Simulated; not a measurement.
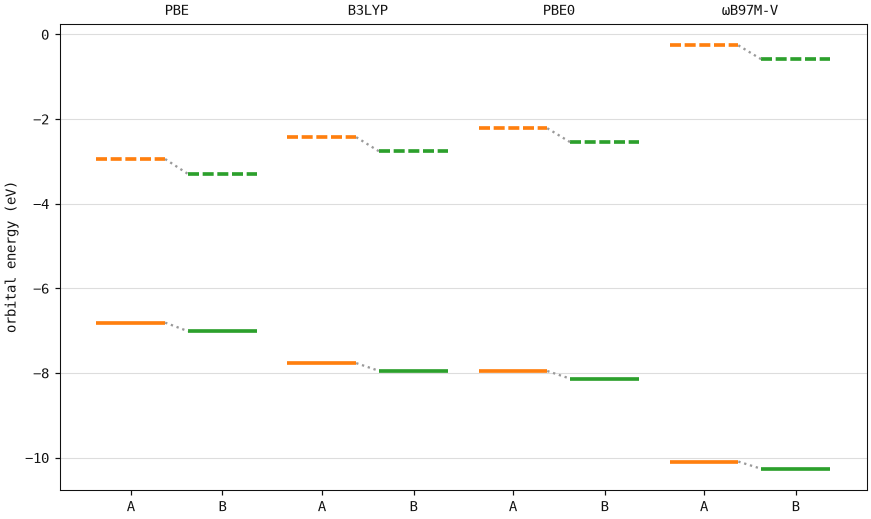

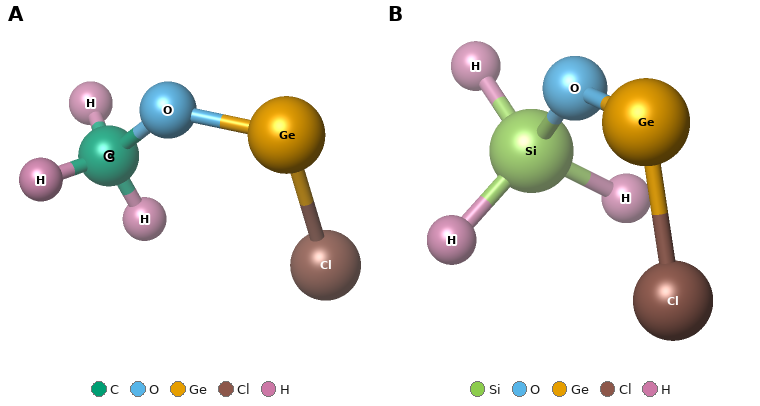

One change: A, CH₃ClGeO (SMILES C[O][Ge][Cl]), becomes B, GeSiH₃OCl (SMILES [SiH3][O][Ge][Cl]). CH₃ on O is replaced by SiH₃. HOMO (solid) and LUMO (dashed) computed in def2-TZVPP at PBE0-D4/def2-TZVP geometries, both minima by their frequencies, gas phase.

What does the change do to HOMO and LUMO?

Answer. PBE: the HOMO falls by 0.20 eV, the LUMO falls by 0.35 eV, and the separation goes from 3.86 to 3.71 eV. B3LYP: the HOMO falls by 0.18 eV, the LUMO falls by 0.34 eV, and the separation goes from 5.34 to 5.19 eV. PBE0: the HOMO falls by 0.18 eV, the LUMO falls by 0.33 eV, and the separation goes from 5.74 to 5.59 eV. ωB97M-V: the HOMO falls by 0.17 eV, the LUMO falls by 0.33 eV, and the separation goes from 9.83 to 9.68 eV.

Do the functionals agree on the effect?

Answer. They agree on the direction for both levels; the HOMO shift lies between −0.20 and −0.17 eV and the LUMO shift between −0.35 and −0.33 eV, while the separations themselves differ by up to 6.0 eV between functionals.

Note: one conformer of each flexible molecule.
